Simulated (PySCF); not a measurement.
**P2H4 at FCI/STO-6G**

Aim: the vertical ionisation energy of P2H4 at FCI/STO-6G, from 2 runs. 

Program for the calculation: PySCF 2.14.0.

5 further runs of the same task are left out: 5 set aside as unsound or not needed.

### 1 The system as given

The species is P2H4 (6 atoms), meant as a singlet with charge 0. The shape is that of a GFN2-xTB optimisation.

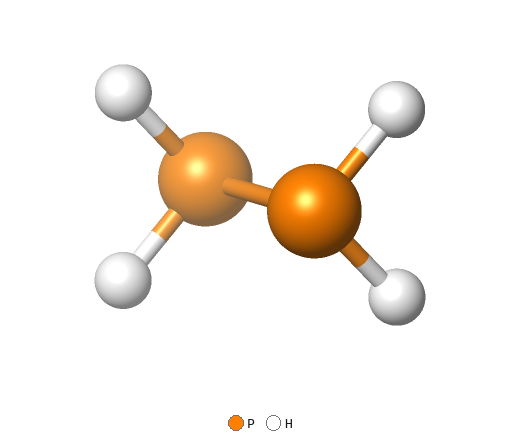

The structure, seen from a chosen angle (phosphorus orange, hydrogen white).

### 2 A single-point energy at FCI/STO-6G

mol.xyz reads:

```xyz
6
H4P2
P     -0.283120    -0.174900    -1.025310
P      0.283570     0.173040     1.022920
H     -1.638040     0.064280    -0.786220
H     -0.441740    -1.549570    -0.845880
H      1.639250    -0.062150     0.789640
H      0.440080     1.549300     0.844850
```

run.py reads:

```python
# P2H4
from pyscf import gto, mcscf
from pyscf import fci

molecule = gto.M(
    atom='mol.xyz',
    basis='sto-6g',
    verbose=4,
    max_memory=1860,
    spin=0,
)

calc0 = molecule.RHF()
calc0.conv_tol = 1e-10
calc0.kernel()
if not calc0.converged:
    calc0 = calc0.newton().run(calc0.mo_coeff, calc0.mo_occ)

cas = mcscf.CASCI(calc0, calc0.mo_coeff.shape[-1] - 10, (molecule.nelec[0] - 10, molecule.nelec[1] - 10))  # full CI above the frozen core
cas.fcisolver = fci.direct_spin0.FCI(molecule)  # even spin states alone
cas.kernel()
print('<S^2> = %.4f' % cas.fcisolver.spin_square(cas.ci, cas.ncas, cas.nelecas)[0])
e_tot = cas.e_tot
print(f'total energy: {e_tot:.8f} hartree')
```

Started as:

```
OMP_NUM_THREADS=1 python run.py
```

The log of the run:

```text
PySCF version 2.14.0

[INPUT] num. atoms = 6
[INPUT] num. electrons = 34
[INPUT] charge = 0
[INPUT] spin (= nelec alpha-beta = 2S) = 0
[INPUT] symmetry False subgroup None
[INPUT] Mole.unit = angstrom
[INPUT] Symbol           X                Y                Z      unit          X                Y                Z       unit  Magmom
[INPUT]  1 P     -0.283120000000  -0.174900000000  -1.025310000000 AA   -0.535019260387  -0.330513099186  -1.937555092778 Bohr   0.0
[INPUT]  2 P      0.283570000000   0.173040000000   1.022920000000 AA    0.535869637143   0.326998208595   1.933038647340 Bohr   0.0
[INPUT]  3 H     -1.638040000000   0.064280000000  -0.786220000000 AA   -3.095446981083   0.121471595287  -1.485740473656 Bohr   0.0
[INPUT]  4 H     -0.441740000000  -1.549570000000  -0.845880000000 AA   -0.834767618265  -2.928262910842  -1.598481534247 Bohr   0.0
[INPUT]  5 H      1.639250000000  -0.062150000000   0.789640000000 AA    3.097733549693  -0.117446478642   1.492203337002 Bohr   0.0
[INPUT]  6 H      0.440080000000   1.549300000000   0.844850000000 AA    0.831630672899   2.927752684789   1.596535116339 Bohr   0.0

nuclear repulsion = 91.2097313913545
number of shells = 14
number of NR pGTOs = 132
number of NR cGTOs = 22
basis = sto-6g
ecp = {}

******** <class 'pyscf.scf.hf.RHF'> ********
method = RHF
initial guess = minao
damping factor = 0
level_shift factor = 0
DIIS = <class 'pyscf.scf.diis.CDIIS'>
diis_start_cycle = 1
diis_space = 8
diis_damp = 0
SCF conv_tol = 1e-10
SCF conv_tol_grad = None
SCF max_cycles = 50
direct_scf = True
direct_scf_tol = 1e-13
Set gradient conv threshold to 1e-05
Initial guess from minao.
init E= -681.014864436084
  HOMO = -0.196998543278402  LUMO = 0.241912782756174  gap/eV = 11.94339
cycle= 1 E= -681.389701765062  delta_E= -0.375  |g|= 0.13  |ddm|= 2.71
  HOMO = -0.220470796124188  LUMO = 0.394601572314576  gap/eV = 16.73697
cycle= 2 E= -681.39831778383  delta_E= -0.00862  |g|= 0.0237  |ddm|= 0.249
  HOMO = -0.24023271666835  LUMO = 0.377212577891921  gap/eV = 16.80154
cycle= 3 E= -681.398719989949  delta_E= -0.000402  |g|= 0.00673  |ddm|= 0.0676
  HOMO = -0.240279486630987  LUMO = 0.379075954639445  gap/eV = 16.85352
cycle= 4 E= -681.398759518339  delta_E= -3.95e-05  |g|= 0.000765  |ddm|= 0.0281
  HOMO = -0.24026019176085  LUMO = 0.379287355786647  gap/eV = 16.85875
cycle= 5 E= -681.398760017858  delta_E= -5e-07  |g|= 8.14e-05  |ddm|= 0.00338
  HOMO = -0.24029134841652  LUMO = 0.379272366963871  gap/eV = 16.85919
cycle= 6 E= -681.398760023312  delta_E= -5.45e-09  |g|= 1.19e-05  |ddm|= 0.000319
  HOMO = -0.240292008910288  LUMO = 0.379272860616767  gap/eV = 16.85922
cycle= 7 E= -681.398760023443  delta_E= -1.32e-10  |g|= 7.87e-07  |ddm|= 4.42e-05
  HOMO = -0.240292319138912  LUMO = 0.379272884113836  gap/eV = 16.85923
cycle= 8 E= -681.398760023444  delta_E= -3.41e-13  |g|= 6.59e-08  |ddm|= 2.88e-06
  HOMO = -0.240292319862715  LUMO = 0.379272870809193  gap/eV = 16.85923
Extra cycle  E= -681.398760023444  delta_E= -4.55e-13  |g|= 1.55e-08  |ddm|= 1.78e-07
converged SCF energy = -681.398760023444

******** <class 'pyscf.mcscf.casci.CASCI'> ********
CAS (7e+7e, 12o), ncore = 10, nvir = 0
natorb = False
canonicalization = True
sorting_mo_energy = False
******** <class 'pyscf.fci.direct_spin0.FCISolver'> ********
max. cycles = 100
conv_tol = 1e-10
davidson only = False
linear dependence = 1e-14
level shift = 0.001
max iter space = 12
nroots = 1
pspace_size = 400
spin = None
Density matrix diagonal elements [1.99128334 1.9861103  1.97014801 1.96574466 1.96371356 1.9816205
 1.97071196 0.04381488 0.03888308 0.03326643 0.02794917 0.02675411]
CASCI converged
CASCI E = -681.504997537121  E(CI) = -33.7079298967088  S^2 = 0.0000000
<S^2> = 0.0000
total energy: -681.50499754 hartree
```

It took 7.5 s on 1 thread of Arm Neoverse V1, shared host; peak memory 0.25 GiB.

### 3 The doublet cation

start.xyz reads:

```xyz
6
H4P2
P     -0.283120    -0.174900    -1.025310
P      0.283570     0.173040     1.022920
H     -1.638040     0.064280    -0.786220
H     -0.441740    -1.549570    -0.845880
H      1.639250    -0.062150     0.789640
H      0.440080     1.549300     0.844850
```

job.py reads:

```python
from pyscf import gto, mcscf

molecule = gto.M(
    atom='start.xyz',
    verbose=3,
    basis='sto-6g',
    max_memory=1860,
    spin=1,
    charge=1,
)

calc0 = molecule.ROHF()
calc0.conv_tol = 1e-10
calc0.kernel()
if not calc0.converged:
    calc0 = calc0.newton().run(calc0.mo_coeff, calc0.mo_occ)

cas = mcscf.CASCI(calc0, calc0.mo_coeff.shape[-1] - 10, (molecule.nelec[0] - 10, molecule.nelec[1] - 10))  # full CI above the frozen core
cas.fix_spin_(ss=0.75)
cas.kernel()
e_tot = cas.e_tot
print('E(%s) = %.9f' % ('FCI', e_tot))
```

Started as:

```
OMP_NUM_THREADS=1 python job.py
```

The log of the run:

```text
converged SCF energy = -681.176303255315
CASCI E = -681.300126553494  E(CI) = -33.5004308022667  S^2 = 0.7500000
E(FCI) = -681.300126553
```

Run time: 18 s. Hardware: 1 thread of Arm Neoverse V1, shared host; peak memory 0.28 GiB.

### 4 Outcome

At FCI/STO-6G, 10 core orbitals frozen:

```
                                                    quantity          value
                                  singlet P2H4: total energy  -681.50500 Eh
          singlet P2H4: dipole moment (Hartree–Fock density)         0.00 D
           singlet P2H4: HOMO energy (Hartree–Fock orbitals)       -6.54 eV
           singlet P2H4: LUMO energy (Hartree–Fock orbitals)       10.32 eV
         singlet P2H4: HOMO–LUMO gap (Hartree–Fock orbitals)       16.86 eV
  singlet P2H4: correlation energy (10 core orbitals frozen)     -106.2 mEh
                                doublet cation: total energy  -681.30013 Eh
doublet cation: correlation energy (10 core orbitals frozen)     -123.8 mEh
          vertical ionisation energy (to the doublet cation)       5.575 eV
```

**Reading.** Removing an electron at fixed nuclei costs 5.57 eV (129 kcal/mol). In a minimal basis such a difference can be off by several eV, whatever the method.
